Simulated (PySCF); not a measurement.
## NMR shielding calculation of C7H9P

System: C7H9P.
Method: GIAO PBE0/def2-SVPD NMR shielding, non-relativistic, gas phase (PySCF 2.14.0).

The geometry comes from this level: GFN2-xTB. Figures and captions count atoms from 1; the log counts them from 0 in places.

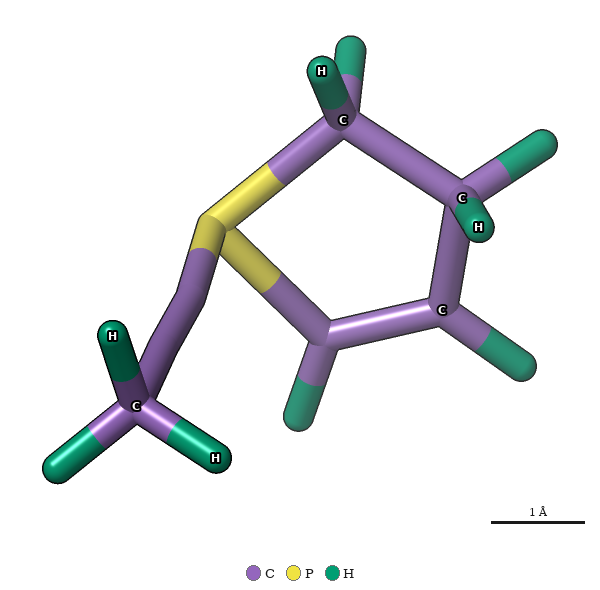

*The structure as given in the input (stick view, seen at a tilt).*

Bond lengths as drawn: C–C 1.21 to 1.53 Å, C–H 1.08 to 1.10 Å and C–P 1.77 to 1.87 Å.

## Input file
```
{"job": {"kind": "nmr", "xc": "PBE0", "basis": "def2-SVPD", "pop": true}, "charge": 0, "multiplicity": 1}
C      3.355186     0.036411    -0.552639
C      2.144097     0.010836     0.237229
C      1.105977    -0.004536     0.849396
P     -0.307546    -0.037398     1.916453
C     -1.162859    -1.418858     1.068505
C     -1.927995    -1.036057     0.057193
C     -1.958846     0.428621    -0.249631
C     -1.391512     1.161784     0.968841
H      3.156639    -0.324299    -1.562371
H      3.740865     1.054481    -0.609191
H      4.110534    -0.599763    -0.091262
H     -1.029108    -2.439774     1.388242
H     -2.497308    -1.715107    -0.561360
H     -1.338625     0.611798    -1.133476
H     -2.971402     0.765620    -0.483056
H     -0.833266     2.060239     0.703311
H     -2.201829     1.458030     1.641752
```

The first line tells a small driver script what to run in PySCF; the rest is the geometry in Å.

Launched with:
```bash
OMP_NUM_THREADS=1 python <driver script> task.json out
```

## Output
```
coarse grid: 14808 points
cycle   1  E = -612.5513788662  dE =  1.043e+00  |g| = 4.403e-01  |ddm| = 8.324e+00
cycle   2  E = -612.5344320665  dE =  1.695e-02  |g| = 5.077e-01  |ddm| = 2.260e+00
cycle   3  E = -612.6024950485  dE = -6.806e-02  |g| = 1.231e-01  |ddm| = 1.105e+00
cycle   4  E = -612.6054761941  dE = -2.981e-03  |g| = 5.871e-02  |ddm| = 3.164e-01
cycle   5  E = -612.6063451510  dE = -8.690e-04  |g| = 1.162e-02  |ddm| = 1.243e-01
cycle   6  E = -612.6063811257  dE = -3.597e-05  |g| = 3.063e-03  |ddm| = 4.053e-02
cycle   7  E = -612.6063836598  dE = -2.534e-06  |g| = 9.353e-04  |ddm| = 1.012e-02
final grid: 138736 points
cycle   8  E = -612.6867424730  dE = -3.708e-05  |g| = 7.849e-03  |ddm| = 1.471e-01
cycle   9  E = -612.6867351023  dE =  7.371e-06  |g| = 9.434e-03  |ddm| = 3.685e-02
cycle  10  E = -612.6867592174  dE = -2.412e-05  |g| = 8.546e-04  |ddm| = 2.085e-02
cycle  11  E = -612.6867593880  dE = -1.706e-07  |g| = 3.509e-04  |ddm| = 2.759e-03
cycle  12  E = -612.6867594126  dE = -2.457e-08  |g| = 1.595e-04  |ddm| = 8.336e-04
cycle  13  E = -612.6867594189  dE = -6.271e-09  |g| = 3.710e-05  |ddm| = 3.506e-04
cycle  14  E = -612.6867594193  dE = -4.052e-10  |g| = 1.010e-05  |ddm| = 1.145e-04
```

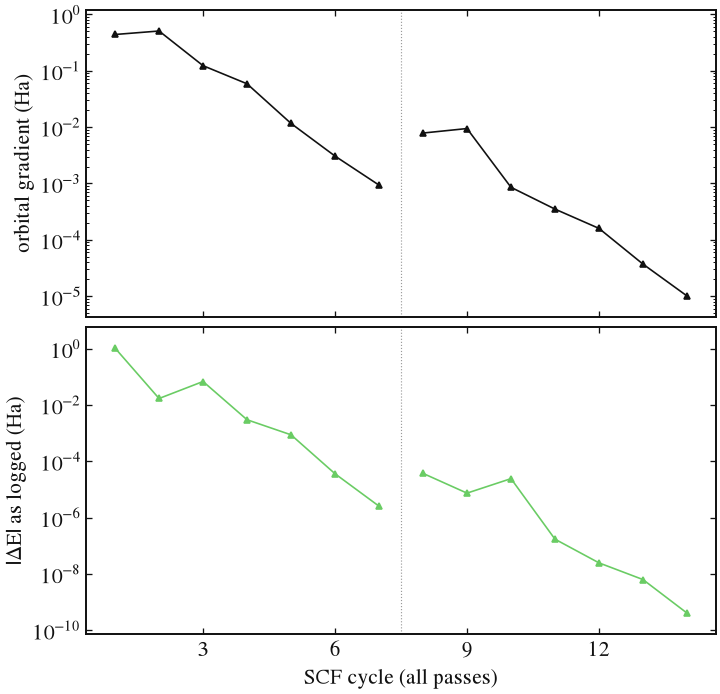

*Convergence of the self-consistent field: orbital gradient and size of the energy change against the SCF cycle. The dotted line marks the change from a coarse to the final integration grid.*

The first 7 cycles use a coarse grid, the final grid takes over at cycle 8, and the field converges after 14 cycles in all.

```
converged SCF energy = -612.6867594193

GIAO shielding tensors (ppm)
atom      isotropic    diamagn.    paramagn.     s11        s22        s33       span
  0 C      191.088     272.361     -81.273    184.495    184.951    203.818     19.323
  1 C       96.244     266.838    -170.593     16.116     31.272    241.346    225.230
  2 C      116.738     254.926    -138.188     30.757     39.057    280.399    249.641
  3 P      439.565     954.256    -514.691    364.623    472.330    481.742    117.119
  4 C       65.771     249.307    -183.536    -30.616     73.900    154.030    184.646
  5 C       53.218     236.900    -183.682    -45.980     55.696    149.937    195.917
  6 C      158.518     255.083     -96.565    133.323    162.703    179.528     46.206
  7 C      164.309     244.629     -80.320    144.603    168.766    179.558     34.955
  8 H       29.827      34.782      -4.956     24.535     28.577     36.368     11.833
  9 H       29.824      27.374       2.450     24.847     28.167     36.459     11.612
 10 H       29.803      22.663       7.141     24.757     28.019     36.633     11.876
 11 H       25.530      35.401      -9.871     24.225     25.658     26.707      2.482
 12 H       25.172      32.405      -7.234     23.738     24.828     26.949      3.211
 13 H       28.764      31.384      -2.620     25.228     26.826     34.237      9.009
 14 H       29.161      24.572       4.589     24.197     27.479     35.808     11.611
 15 H       29.796      30.077      -0.281     26.576     27.526     35.285      8.708
 16 H       30.038      31.348      -1.310     23.970     28.565     37.579     13.609
```

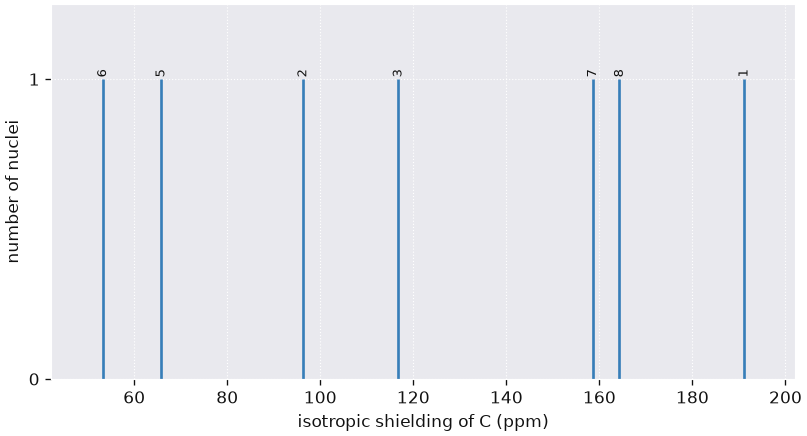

*Isotropic shieldings of the carbon nuclei in this fixed geometry, labelled by atom number; shielding grows to the right, so chemical shift grows to the left.*

The least shielded is C6 (53.2 ppm), the most shielded C1 (191.1 ppm).

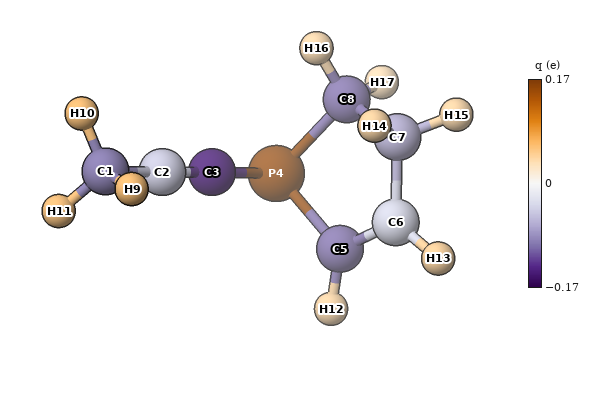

*Hirshfeld charges, as the colour of each atom (ball-and-stick view, seen at a tilt; atoms are numbered from 1 in the order of the input).*

By element: C −0.14 to −0.04, P +0.16 and H +0.04 to +0.06 e.

## Results in brief

| quantity | value |
| --- | --- |
| outcome | converged |
| total energy | −612.686759 hartree |
| HOMO | −6.43 eV |
| LUMO | −0.23 eV |
| dipole moment | 1.99 D |
| isotropic shielding, C | 53.2 to 191.1 ppm |
| isotropic shielding, P | 439.6 ppm |
| isotropic shielding, H | 25.2 to 30.0 ppm |
| hardware | 1 CPU thread, shared host |
| wall time | 40 s |
| peak memory | 0.87 GiB |

## Notes

Settings chosen away from the usual ones: PBE0/def2-SVPD.

Hardware used: one thread of Arm Neoverse V1. The machine was shared with other jobs.
